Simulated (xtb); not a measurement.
# C2H10BPSi: geometry relaxation (part 1 of 5)

- system: C2H10BPSi
- method: GFN2-xTB (xtb 6.7.1)

The geometry comes from this level: GFN2-xTB.

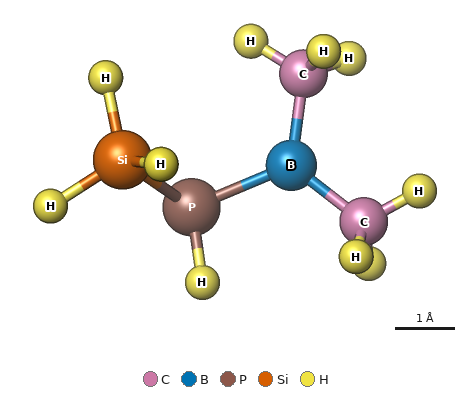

**Figure 1.** The starting structure (ball-and-stick view, seen at a tilt).

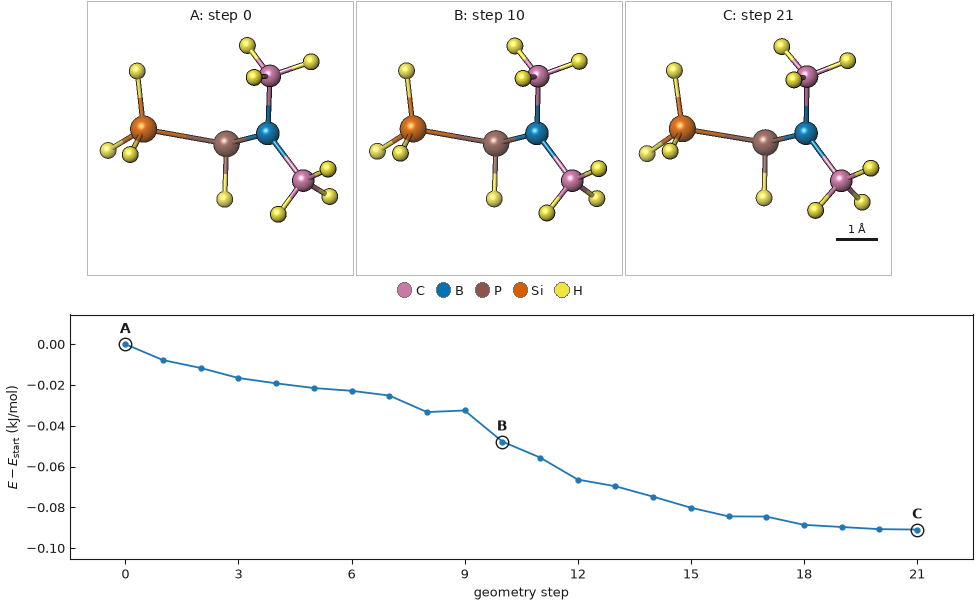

**Figure 2.** Frames of the relaxation (ball-and-stick view, seen at a tilt) above the curves, on which the letters mark them (steps are counted from 0).

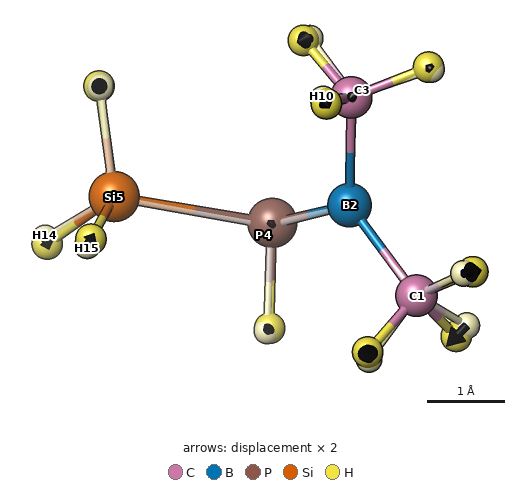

**Figure 3.** Start (faint) and end (solid) with the displacements as black arrows, magnified 2 times (ball-and-stick view, seen at a tilt). The two geometries are laid on each other by the best rigid fit. The energy falls by 0.09 kJ/mol in 21 geometry steps. H6 moves most after the best rigid fit: 0.20 Å. Largest moves by element: H 0.20 Å, C 0.05 Å, P 0.05 Å, Si 0.03 Å, B 0.01 Å. (Atoms are counted from 1 in the order of the input.)

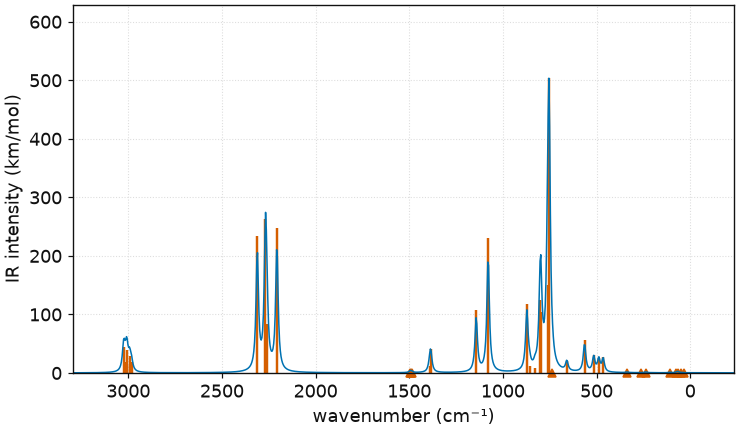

**Figure 4.** Harmonic infrared spectrum, unscaled: sticks (degenerate modes added up, dark ones marked on the axis) with a Lorentzian envelope of 16 cm⁻¹ full width, scaled to the tallest stick. 39 modes from 36 to 3025 cm⁻¹, none imaginary. The strongest line is at 754 cm⁻¹ (503 km/mol).

These pictures come from the run below.

## The input (mol.xyz)
```
15
C2H10BPSi
C     -0.96559    -0.36444     1.83035
B     -0.03420    -0.51139     0.56209
C      1.53636    -0.53233     0.72388
P     -0.78587    -0.77550    -1.13229
Si    -0.07093     1.00053    -2.26292
H     -1.64968    -1.21113     1.90397
H     -0.42105    -0.29737     2.77037
H     -1.59940     0.52059     1.75366
H      1.84423    -1.27015     1.46529
H      1.89221     0.42923     1.09538
H      2.07487    -0.74597    -0.19849
H     -2.08035    -0.34885    -0.89299
H      1.33267     0.76332    -2.59944
H     -0.89700     1.06146    -3.46825
H     -0.17626     2.28198    -1.55061
```

Command:
```bash
xtb --chrg 0 --ohess vtight -P 1 -- mol.xyz > xtb.out 2> xtb.err
```

## Log
```
* xtb version 6.7.1
   ID    Z sym.   atoms
    1    6 C      1, 3
    2    5 B      2
    3   15 P      4
    4   14 Si     5
    5    1 H      6-15

           -------------------------------------------------
          |                Calculation Setup                |
           -------------------------------------------------

          program call               : xtb --chrg 0 --ohess vtight -P 1 -- mol.xyz
          coordinate file            : mol.xyz
          omp threads                :                     1

           -------------------------------------------------
          |                 G F N 2 - x T B                 |
           -------------------------------------------------

      * Hamiltonian:
        H0-scaling (s, p, d)           1.850000    2.230000    2.230000
        zeta-weighting                 0.500000
      * Dispersion:
        s8                             2.700000
        a1                             0.520000
        a2                             5.000000
        s9                             5.000000
      * Repulsion:
        kExp                           1.500000    1.000000
        rExp                           1.000000
      * Coulomb:
        alpha                          2.000000
        third order                    shell-resolved
        anisotropic                    true
        a3                             3.000000
        a5                             4.000000
        cn-shift                       1.200000
        cn-exp                         4.000000
        max-rad                        5.000000

          ...................................................
          :                      SETUP                      :
          :.................................................:
          :  # basis functions                  42          :
          :  # atomic orbitals                  40          :
          :  # shells                           22          :
          :  # electrons                        30          :
          :  max. iterations                   250          :
          :  Hamiltonian                  GFN2-xTB          :
          :  restarted?                      false          :
          :  GBSA solvation                  false          :
          :  PC potential                    false          :
          :  electronic temp.          300.0000000     K    :
          :  accuracy                    1.0000000          :
          :  -> integral cutoff          0.2500000E+02      :
          :  -> integral neglect         0.1000000E-07      :
          :  -> SCF convergence          0.1000000E-05 Eh   :
          :  -> wf. convergence          0.1000000E-03 e    :
          :  Broyden damping             0.4000000          :
          :  net charge                          0          :
          :  unpaired electrons                  0          :
          ...................................................

 iter      E             dE          RMSdq      gap      omega  full diag
   1    -14.6645806 -0.146646E+02  0.677E+00    4.68       0.0  T
   2    -14.9046838 -0.240103E+00  0.528E+00    2.41       1.0  T
   3    -14.9895767 -0.848929E-01  0.267E+00    3.70       1.0  T
   4    -15.0049942 -0.154174E-01  0.214E+00    2.97       1.0  T
   5    -15.0229819 -0.179877E-01  0.895E-01    3.20       1.0  T
   6    -15.0275979 -0.461597E-02  0.387E-01    3.49       1.0  T
   7    -15.0288695 -0.127164E-02  0.147E-01    3.40       1.0  T
   8    -15.0288613  0.822061E-05  0.630E-02    3.39       1.0  T
   9    -15.0288724 -0.110842E-04  0.282E-02    3.39       1.0  T
  10    -15.0288745 -0.210621E-05  0.888E-03    3.40       2.9  T
  11    -15.0288747 -0.196046E-06  0.319E-03    3.40       8.1  T
  12    -15.0288747  0.116290E-07  0.181E-03    3.40      14.3  T
  13    -15.0288747 -0.134045E-07  0.659E-04    3.40      39.2  T
  14    -15.0288747 -0.618687E-09  0.191E-04    3.40     135.3  T

   *** convergence criteria satisfied after 14 iterations ***

         #    Occupation            Energy/Eh            Energy/eV
      -------------------------------------------------------------
         1        2.0000           -0.7271950             -19.7880
       ...           ...                  ...                  ...
         9        2.0000           -0.4579370             -12.4611
        10        2.0000           -0.4415042             -12.0139
        11        2.0000           -0.4377674             -11.9123
        12        2.0000           -0.4307202             -11.7205
        13        2.0000           -0.4088482             -11.1253
        14        2.0000           -0.3882622             -10.5652
        15        2.0000           -0.3632148              -9.8836 (HOMO)
        16                         -0.2382933              -6.4843 (LUMO)
        17                         -0.1928617              -5.2480
        18                         -0.1881272              -5.1192
        19                         -0.1798304              -4.8934
        20                         -0.1550700              -4.2197
       ...                                ...                  ...
        40                          1.0568909              28.7595
      -------------------------------------------------------------
                  HL-Gap            0.1249215 Eh            3.3993 eV
             Fermi-level           -0.3007541 Eh           -8.1839 eV

 SCC (total)                   0 d,  0 h,  0 min,  0.013 sec
 SCC setup                      ...        0 min,  0.000 sec (  0.630%)
 Dispersion                     ...        0 min,  0.000 sec (  0.467%)
 classical contributions        ...        0 min,  0.000 sec (  0.208%)
 integral evaluation            ...        0 min,  0.002 sec ( 14.087%)
 iterations                     ...        0 min,  0.007 sec ( 53.539%)
 molecular gradient             ...        0 min,  0.004 sec ( 30.208%)
 printout                       ...        0 min,  0.000 sec (  0.778%)

         :::::::::::::::::::::::::::::::::::::::::::::::::::::
         ::                     SUMMARY                     ::
         :::::::::::::::::::::::::::::::::::::::::::::::::::::
         :: total energy             -14.848403043140 Eh    ::
         :: gradient norm              0.000910360173 Eh/a0 ::
         :: HOMO-LUMO gap              3.399287129250 eV    ::
         ::.................................................::
         :: SCC energy               -15.028842288841 Eh    ::
         :: -> isotropic ES            0.038002142422 Eh    ::
         :: -> anisotropic ES          0.004556360999 Eh    ::
         :: -> anisotropic XC          0.006917809485 Eh    ::
         :: -> dispersion             -0.009868582574 Eh    ::
         :: repulsion energy           0.180439245701 Eh    ::
         :: add. restraining           0.000000000000 Eh    ::
         :: total charge              -0.000000000000 e     ::
         :::::::::::::::::::::::::::::::::::::::::::::::::::::

      -----------------------------------------------------------
     |                   =====================                   |
     |                        A N C O P T                        |
     |                   =====================                   |
     |               Approximate Normal Coordinate               |
     |                Rational Function Optimizer                |
      -----------------------------------------------------------
      -----------------------------------------------------------
     |                   =====================                   |
     |                        A N C O P T                        |
     |                   =====================                   |
     |               Approximate Normal Coordinate               |
     |                Rational Function Optimizer                |
      -----------------------------------------------------------

          ...................................................
          :                      SETUP                      :
          :.................................................:
          :   optimization level         verytight          :
          :   max. optcycles                   300          :
          :   ANC micro-cycles                  20          :
          :   degrees of freedom                39          :
          :.................................................:
          :   RF solver                   davidson          :
          :   write xtbopt.log                true          :
          :   linear?                        false          :
          :   energy convergence         0.1000000E-06 Eh   :
          :   grad. convergence          0.2000000E-03 Eh/α :
          :   maxmium RF displ.          1.0000000          :
          :   Hlow (freq-cutoff)         0.1000000E-01      :
          :   Hmax (freq-cutoff)         5.0000000          :
          :   S6 in model hess.         20.0000000          :
          ...................................................

generating ANC from exact Hessian ...
Using Lindh-Hessian (1995)
 Shifting diagonal of input Hessian by    1.0226394197854111E-002
 Lowest  eigenvalues of input Hessian
    0.010000    0.000000    0.000000    0.000000    0.000000    0.000000
    0.000000    0.010607    0.010935    0.013400    0.013736    0.014695
    0.015121    0.015218    0.017549    0.019812    0.020329    0.030942
 Highest eigenvalues
    1.000771    1.063060    1.068726    1.080595    1.115665    1.133890

........................................................................
.............................. CYCLE    1 ..............................
........................................................................

 iter      E             dE          RMSdq      gap      omega  full diag
   1    -15.0288747 -0.150289E+02  0.328E-05    3.40       0.0  T
   2    -15.0288747 -0.163425E-11  0.280E-05    3.40     923.8  T
   3    -15.0288747 -0.280664E-11  0.170E-05    3.40    1521.6  T
     SCC iter.                  ...        0 min,  0.002 sec
     gradient                   ...        0 min,  0.004 sec
 * total energy  :   -14.8484030 Eh     change       -0.2059775E-09 Eh
   gradient norm :     0.0009082 Eh/α   predicted     0.0000000E+00 (-100.00%)
   displ. norm   :     0.0172223 α      lambda       -0.3691528E-05
   maximum displ.:     0.0127489 α      in ANC's #3, #8, #1, ...

........................................................................
.............................. CYCLE    2 ..............................
........................................................................

 iter      E             dE          RMSdq      gap      omega  full diag
   1    -15.0294111 -0.150294E+02  0.138E-02    3.40       0.0  T
   2    -15.0294112 -0.802526E-07  0.821E-03    3.40       3.1  T
   3    -15.0294112 -0.354569E-08  0.365E-03    3.40       7.1  T
   4    -15.0294112  0.425402E-10  0.124E-03    3.40      20.7  T
   5    -15.0294112 -0.305851E-08  0.990E-04    3.40      26.1  T
   6    -15.0294112 -0.303925E-08  0.363E-04    3.40      71.1  T
     SCC iter.                  ...        0 min,  0.003 sec
     gradient                   ...        0 min,  0.004 sec
 * total energy  :   -14.8484060 Eh     change       -0.2968453E-05 Eh
   gradient norm :     0.0003667 Eh/α   predicted    -0.1845981E-05 ( -37.81%)
   displ. norm   :     0.0204290 α      lambda       -0.1950416E-05
   maximum displ.:     0.0149632 α      in ANC's #3, #1, #2, ...

........................................................................
.............................. CYCLE    3 ..............................
........................................................................

 iter      E             dE          RMSdq      gap      omega  full diag
   1    -15.0294721 -0.150295E+02  0.120E-02    3.40       0.0  T
   2    -15.0294722 -0.234473E-07  0.710E-03    3.40       3.6  T
   3    -15.0294722 -0.153706E-09  0.174E-03    3.40      14.8  T
   4    -15.0294722 -0.342834E-08  0.695E-04    3.40      37.1  T
   5    -15.0294722 -0.119890E-09  0.425E-04    3.40      60.8  T
     SCC iter.                  ...        0 min,  0.003 sec
     gradient                   ...        0 min,  0.004 sec
 * total energy  :   -14.8484075 Eh     change       -0.1482853E-05 Eh
   gradient norm :     0.0006538 Eh/α   predicted    -0.9760247E-06 ( -34.18%)
   displ. norm   :     0.0235473 α      lambda       -0.1743831E-05
   maximum displ.:     0.0150492 α      in ANC's #3, #6, #1, ...

........................................................................
.............................. CYCLE    4 ..............................
........................................................................
```

Run time: the xtb run behind this (15 atoms in its input) needed 1.2 s on one thread of Intel Xeon Platinum 8259CL (Skylake/Cascade Lake). The host was shared with other jobs, which can slow a run.
